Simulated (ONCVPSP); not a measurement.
# An ONCV potential for Ti, from input to tests

Aim: build the potential from the settings below, then test how well it stands in for the atom: other configurations, scattering, ghost states and the plane-wave cutoff that it needs.

Program: ONCVPSP 4.0.1. Reference atom: LDA (Perdew-Wang 92), scalar-relativistic, spherical and spin-unpolarised. All values are calculated.

### 1 Starting point

Typed settings, in words:

* element: titanium (Ti, Z = 22)
* type: optimised norm-conserving Vanderbilt (ONCV)
* frozen core: [Ar]
* valence charge: 4
* reference configuration: 3d2 4s1 (charge +1)
* partial waves: 4s: rc 3.00 bohr, ncon 4, nbas 7, qcut 1.9 1/bohr, 1 projector; p scattering state at 0.22 Ha: rc 2.50 bohr, ncon 4, nbas 8, qcut 3.6 1/bohr, 2 projectors, debl 3.1 Ha; 3d: rc 1.80 bohr, ncon 3, nbas 8, qcut 8.3 1/bohr, 2 projectors, debl 3.1 Ha
* local potential: polynomial inside 1.30 bohr (lpopt 3, dvloc0 0 Ha)
* core correction: Teter function fitted to the true core (icmod 2), fcfact 0.4

An earlier all-electron run gives the scale for the radii.

All-electron outer shells of the reference configuration (LDA (PZ), scalar-relativistic, ld1.x):

```csv
shell,level (eV),outermost node (bohr),outermost maximum (bohr)
3p,-46.15,0.37,0.90
3d,-11.64,–,0.97
4s,-10.60,1.24,2.74
4p,-6.78,1.37,3.31
```

### 2 Generating the potential

Input file Ti.dat:

```
# ATOM AND REFERENCE CONFIGURATION
# atsym  z   nc   nv     iexc    psfile
  Ti 22.00    5    2  -001012      upf
#
#   n    l    f
    1    0    2.00
    2    0    2.00
    2    1    6.00
    3    0    2.00
    3    1    6.00
    3    2    2.00
    4    0    1.00
#
# PSEUDOPOTENTIAL AND OPTIMIZATION
# lmax
    2
#
#   l,   rc,      ep,       ncon, nbas, qcut
    0    3.00    0.00    4    7    1.90
    1    2.50    0.22    4    8    3.60
    2    1.80    0.00    3    8    8.30
#
# LOCAL POTENTIAL
# lloc, lpopt,  rc(5),   dvloc0
    4    3    1.30    0.00
#
# VANDERBILT-KLEINMAN-BYLANDER PROJECTORs
# l, nproj, debl
    0    1    3.70
    1    2    3.10
    2    2    3.10
#
# MODEL CORE CHARGE
# icmod, fcfact, rcfact
    2    0.40    0.70
#
# LOG DERIVATIVE ANALYSIS
# epsh1, epsh2, depsh
   -2.00    5.00    0.02
#
# OUTPUT GRID
# rlmax, drl
    6.00    0.01
#
# TEST CONFIGURATIONS
# ncnf
    4
# nvcnf
#   n    l    f
    2
    3    2    2.00
    4    0    2.00
#
    2
    3    2    2.00
    4    0    0.00
#
    2
    3    2    1.00
    4    0    0.00
#
    2
    3    2    1.00
    4    0    2.00
#
```

The run is started by

```console
$ oncvpsp.x < Ti.dat > Ti.out
```

The output, Ti.out (without the consistency checks and plot data):

```text
ONCVPSP  (Optimized Norm-Conservinng Vanderbilt PSeudopotential)
scalar-relativistic version 4.0.1

#   n    l    f        energy (Ha)
    1    0    2.00    -1.7873136E+02
    2    0    2.00    -1.9947201E+01
    2    1    6.00    -1.6585328E+01
    3    0    2.00    -2.5590077E+00
    3    1    6.00    -1.6962212E+00
    3    2    2.00    -4.2781689E-01
    4    0    1.00    -3.8931355E-01

Reference configufation results
  iterations    20
  all-electron total energy (Ha)   -8.51447921D+02

Begin loop to  construct optimized pseudo wave functions
and semi-local pseudopoentials for all angular momenta

Calculating optimized projector #   1

 for l=   0

    Fraction of norm inside rc  0.486098
    Optimizing pswf for qcut=   1.90 a_B^-1,  ecut=   1.80 Ha
    Residual kinetic energy error=  5.87D-03 Ha

    Energy error per electron        Cutoff
         Ha          eV             Ha
         0.01000     0.27211        1.46
         0.00100     0.02721        5.95
         0.00010     0.00272       12.55
         0.00001     0.00027       14.68

WARNING wellstate: moderately localized bound state found for n= 4 l=  1
WARNING scattering state with energy  0.05000000
WARNING will be used for the first projector

   Wellstate for l =  1  n =  5
     eigenvalue =   0.0500
     asymptotic potential =   0.5500
     half-point radius =  9.7976

   Wellstate for l =  1  n =  7
     eigenvalue =   3.1500
     asymptotic potential =   3.6500
     half-point radius =  4.5711

Calculating optimized projector #   1

 for l=   1

    Fraction of norm inside rc  0.108828
    Optimizing pswf for qcut=   3.59 a_B^-1,  ecut=   6.45 Ha
    Residual kinetic energy error=  6.96D-05 Ha

    Energy error per electron        Cutoff
         Ha          eV             Ha
         0.01000     0.27211        0.91
         0.00100     0.02721        2.65
         0.00010     0.00272        4.40
         0.00001     0.00027       29.61

Calculating optimized projector #   2

 for l=   1

    Fraction of norm inside rc  0.122566
    Optimizing pswf for qcut=   3.59 a_B^-1,  ecut=   6.45 Ha
    Residual kinetic energy error=  1.25D-02 Ha

    Energy error per electron        Cutoff
         Ha          eV             Ha
         0.01000     0.27211        7.12
         0.00100     0.02721       27.34
         0.00010     0.00272       43.41
         0.00001     0.00027       56.96

   Wellstate for l =  2  n =  6
     eigenvalue =   2.6722
     asymptotic potential =   3.1722
     half-point radius =  3.9927

Calculating optimized projector #   1

 for l=   2

    Fraction of norm inside rc  0.708835
    Optimizing pswf for qcut=   8.31 a_B^-1,  ecut=  34.53 Ha
    Residual kinetic energy error=  2.29D-06 Ha

    Energy error per electron        Cutoff
         Ha          eV             Ha
         0.01000     0.27211       21.52
         0.00100     0.02721       25.95
         0.00010     0.00272       29.56
         0.00001     0.00027       32.66

Calculating optimized projector #   2

 for l=   2

    Fraction of norm inside rc  0.119411
    Optimizing pswf for qcut=   8.31 a_B^-1,  ecut=  34.53 Ha
    Residual kinetic energy error=  4.40D-05 Ha

    Energy error per electron        Cutoff
         Ha          eV             Ha
         0.01000     0.27211       24.25
         0.00100     0.02721       29.18
         0.00010     0.00272       33.33
         0.00001     0.00027       76.08

Construct Vanderbilt / Kleinmman-Bylander projectors

B matrix Hermiticity error, ll=   1
   1   2   -5.9194E-05

  Orthonormal projector coefficients  4.4341E+00  7.2574E-01

B matrix Hermiticity error, ll=   2
   1   2    1.1093E-04

  Orthonormal projector coefficients -4.7059E+00 -1.2722E+00

Model core correction analysis
  based on d2Exc/dn_idn_j

d2excae - all-electron derivatives

   -2.386087D-02   -1.300773D-02
   -1.299543D-02   -4.077149D-02

d2excps - pseudofunction derivatives with no core correction

   -7.559098D-02   -2.002573D-02
   -2.001653D-02   -4.488525D-02

rms 2nd derivative error    2.641721E-02

amplitude prefactor, scale prefactor
   13.6883    1.1201

d2excps - pseudofunction derivatives with core correction

   -4.660750D-02   -1.504186D-02
   -1.502960D-02   -4.129326D-02

rms 2nd derivative error    1.146687E-02

Pseudoatom total energy   -3.138760

Diagnostic tests using Vanderbilt-Kleinman-Bylander pseudopotentials
  1 or more projectors used as specified by nproj input data

   l    rcore       rmatch      e in        delta e   norm test  slope test

   0   3.0003182   3.0914144  -0.3893135  -0.0000005   0.9999999   1.0000067

   1   2.5074247   2.5835556   0.0500000   0.0000025   1.0000361   1.0000361
   1   2.5074247   2.5835556   3.1500000   0.0000524   1.0003609   1.0003609

   2   1.8044255   1.8592118  -0.4278169  -0.0000237   1.0000076   0.9999400
   2   1.8044255   1.8592118   2.6721831  -0.0001402   1.0000940   1.0000940

 Testing for bound ghosts
   n   l    E NL Schr. Eq   E Basis Diag.   E Cutoff

       0                       -1.683613     13.93  WARNING - GHOST(-)
   1   0       -0.389314       -0.388958     13.93

   2   1       -0.249868       -0.240117     47.86

   3   2       -0.427841       -0.425641    105.77

 Testing for highly-localized positive-energy ghosts
       l    <radius>/rc     E Basis Diag.   E Cutoff

       1        0.347760        3.391219     47.86  WARNING - GHOST(+)

Test configuration 0

   n   l     f        eae           eps        diff
   1   0  2.0000 -178.73136222
   2   0  2.0000  -19.94720071
   2   1  6.0000  -16.58532779
   3   0  2.0000   -2.55900775
   3   1  6.0000   -1.69622116
   3   2  2.0000   -0.42781689   -0.42784059   -2.37D-05
   4   0  1.0000   -0.38931355   -0.38931404   -4.90D-07

    Total energies and differences
      AE_ref= -8.51447921D+02  AE_tst= -8.51447921D+02  dif=  0.00D+00
      PS_ref= -3.13875975D+00  PS_tst= -3.13875975D+00  dif= -2.22D-15
      PSP excitation error=  2.22D-15

Test configuration 1

   n   l     f        eae           eps        diff
   1   0  2.0000 -178.45687637
   2   0  2.0000  -19.67795495
   2   1  6.0000  -16.31562159
   3   0  2.0000   -2.28828505
   3   1  6.0000   -1.42551092
   3   2  2.0000   -0.16405499   -0.16427007   -2.15D-04
   4   0  2.0000   -0.16882006   -0.16888982   -6.98D-05

    Total energies and differences
      AE_ref= -8.51447921D+02  AE_tst= -8.51724606D+02  dif= -2.77D-01
      PS_ref= -3.13875975D+00  PS_tst= -3.41549174D+00  dif= -2.77D-01
      PSP excitation error=  4.67D-05

Test configuration 2

   n   l     f        eae           eps        diff
   1   0  2.0000 -179.05615175
   2   0  2.0000  -20.26433794
   2   1  6.0000  -16.90312419
   3   0  2.0000   -2.87616906
   3   1  6.0000   -2.01267984
   3   2  2.0000   -0.73231406   -0.73345148   -1.14D-03

    Total energies and differences
      AE_ref= -8.51447921D+02  AE_tst= -8.50941027D+02  dif=  5.07D-01
      PS_ref= -3.13875975D+00  PS_tst= -2.63175543D+00  dif=  5.07D-01
      PSP excitation error= -1.10D-04

Test configuration 3

psatom: WARNING lschvkbb convergence error n,l,iter=   1   0  50
ea(ii),et,emin,emax -9.264051E-01 -9.413990E-01 -9.413990E-01 -9.413990E-01
run_config: WARNING for fully non-local PS atom, stg. 1
 WARNING no output for configuration 4

Test configuration 4

   n   l     f        eae           eps        diff
   1   0  2.0000 -178.94709064
   2   0  2.0000  -20.19809721
   2   1  6.0000  -16.83298237
   3   0  2.0000   -2.76552547
   3   1  6.0000   -1.89365078
   3   2  1.0000   -0.59278184   -0.60398697   -1.12D-02
   4   0  2.0000   -0.44497094   -0.44540023   -4.29D-04

    Total energies and differences
      AE_ref= -8.51447921D+02  AE_tst= -8.51357741D+02  dif=  9.02D-02
      PS_ref= -3.13875975D+00  PS_tst= -3.04344454D+00  dif=  9.53D-02
      PSP excitation error= -5.14D-03
```

It took 3.7 s on 1 thread, shared host.

The projector energies used in the p channel were 0.050, 3.150 Ha; the program set a typed value aside.

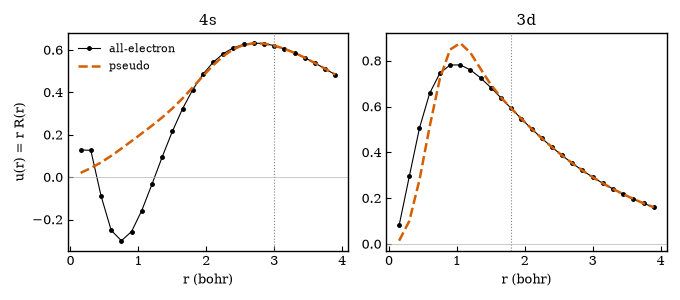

Bound waves of the atom and their pseudo partners (4s, 3d), with the matching radii dotted. The curves join 26 sampled radii, too few to resolve the innermost nodes.

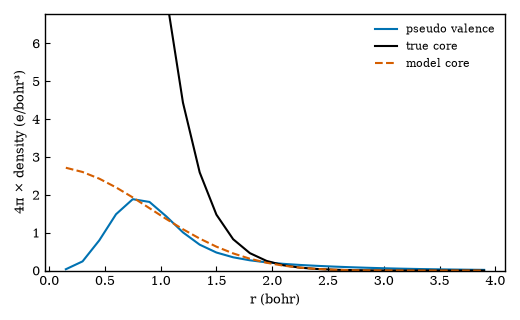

Valence density, true core and model core. The true core is left out near the nucleus, where the program caps it.

### 3 The configuration tests of the same run

1 test gave no usable energy difference (3d1 4s0).

The tests as a table, with energies relative to 3d2 4s1.

```tsv
valence configuration	charge	ΔE all-electron (eV)	error AE − PS (meV)
3d2 4s2	0	-7.529	+1.3
3d2 4s0	+2	13.793	-3.0
3d1 4s2	+1	2.454	-140
```

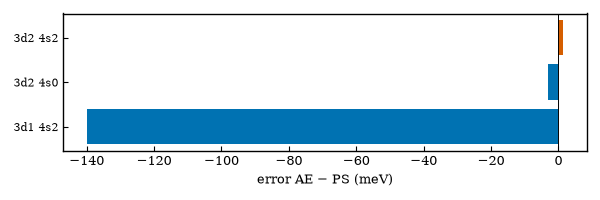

Error of the potential in each test configuration.

### 4 Scattering by logarithmic derivatives

Taken from the files of the generation run. The phase is arctan(r·R′/R) of the radial function R, unwrapped, with energies in Ha. A pole is an energy at which the radial function vanishes at the test radius. The pseudo phase is shifted by a multiple of π to meet the all-electron one at the reference energy. Levels narrower than the energy grid can be missing from the poles. n/a: a narrow level or a reset projector energy made the automatic matching unsafe. The last column is the largest difference on the grid between −0.5 and +0.5 Ha.

| channel | radius (bohr) | reference (Ha) | poles AE | poles PS | window around the reference with phases within 0.05 rad (Ha) | largest difference near zero (rad) |
| --- | --- | --- | --- | --- | --- | --- |
| s | 3.04 | -0.39 | 0.30, 3.38 | 0.27, 2.30 | n/a | n/a |
| p | 2.54 | 0.05 | -1.66, 1.50 | 1.42, 3.40 | -0.9 to 3.2 | 0.033 |
| d | 1.83 | -0.43 | 0.12 | 0.12 | the whole range | 0.001 |

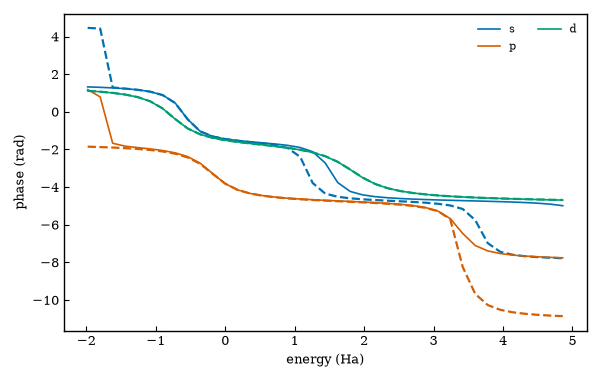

Phases by channel: all-electron solid, pseudo dashed.

### 5 Convergence and ghost test

Read off the output, the cutoffs (Ha) at which the residual kinetic energy of the hardest occupied pseudo-wave falls to 1 and 0.1 mHa per electron: 26 Ha and 30 Ha.

The program's own ghost test: GHOST(-) flagged for s at -45.8 eV; GHOST(+) flagged for p at 92.3 eV.

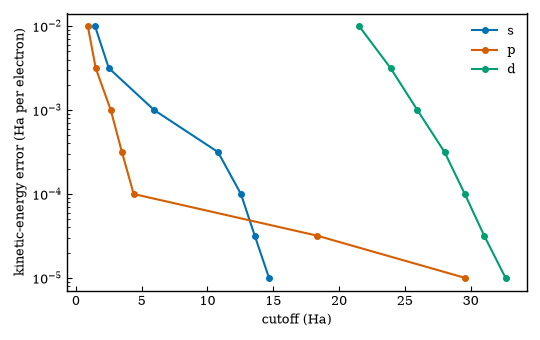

Convergence profile of the first projector's wave in each channel.

### 6 Results

```
                                                quantity                                    value
  cutoffs for 1 and 0.1 mHa per electron, occupied waves                          26 Ha and 30 Ha
                                            bound ghosts                           s at -45.81 eV
                                          GHOST(+) flags                               p at 92 eV
                            largest test error (AE − PS)  -140 meV, for 3d1 4s2 (1 test unsolved)
largest phase difference near zero energy, channels read                                0.033 rad
 rms error of d²Exc/dn², without and with the model core                      26.42 and 11.47 mHa
                 projector energies reset by the program                       p: 0.050, 3.150 Ha
```

**Reading.** It has a bound ghost (s), a state that the atom doesn't have, and that rules the file out. The worst unpolarised test, 3d1 4s2, is off by 140 meV on 2.5 eV; by total energies transferability rates as poor. Of the tests 1 gave no usable energy difference, which is a warning in itself. The potential is of middling hardness: the looser tolerance needs 26 Ha. At the looser tolerance the 3d wave is the slowest; 4s needs 6 Ha. Near zero energy the largest phase difference among the channels read is 0.03 rad, in the p channel. The program also flags highly localised states, GHOST(+) (p). All of this concerns the isolated atom, not yet a solid.
